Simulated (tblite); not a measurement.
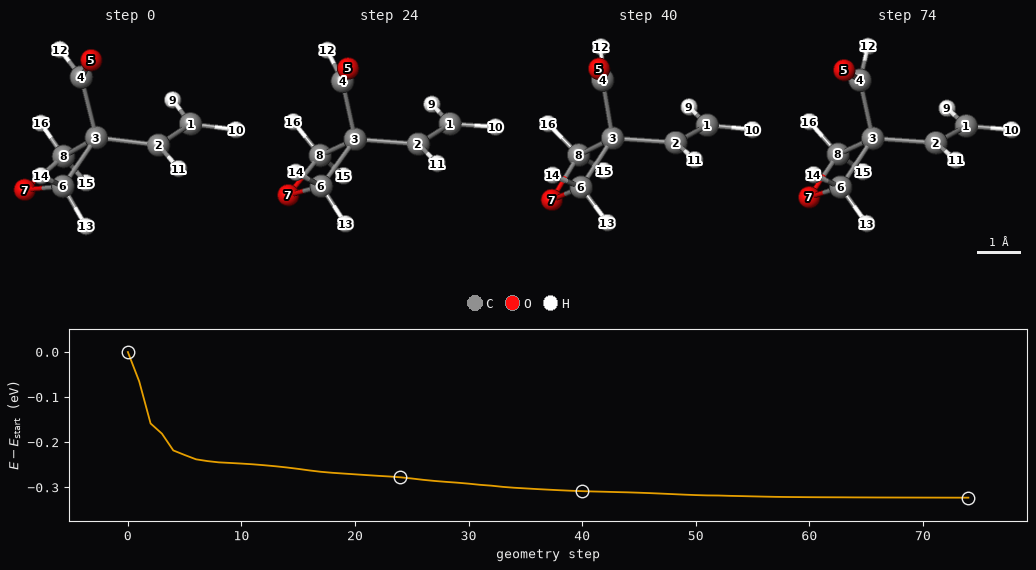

Frames of a relaxation of C$_{6}$H$_{8}$O$_{2}$, marked on the history of the run. A ball-and-stick model, seen from a free direction.

These are results of tblite 0.8.0, GFN2-xTB geometry optimisation, gas phase, not measurements. 

### Describe the path.

The atom that moves furthest after the best rigid fit is H12 (0.74 Å). Largest moves by element: H 0.74 Å, O 0.62 Å, C 0.09 Å. Some distances before and after: C3–C4 1.580 → 1.510 Å, C4–O5 1.235 → 1.196 Å, O7–C8 1.451 → 1.424 Å, C1–C2 1.346 → 1.321 Å. Among the angles between lasting bonds that change: C2–C3–C4 110.1° → 106.4°, C3–C2–H11 118.0° → 114.7°, C6–O7–C8 90.1° → 93.0°. Groups turn about C3–C4 by about 40°. Over 74 geometry steps the energy falls by 0.323 eV. The run took 0.64 s on 1 thread of Arm Neoverse N1, with other jobs on the host. From step 0 to 24: H atoms move most (0.21 Å), energy −0.278 eV. From step 24 to 40: H12 moves most (0.36 Å), energy −0.031 eV. From step 40 to 74: O5 moves most (0.34 Å), energy −0.014 eV.
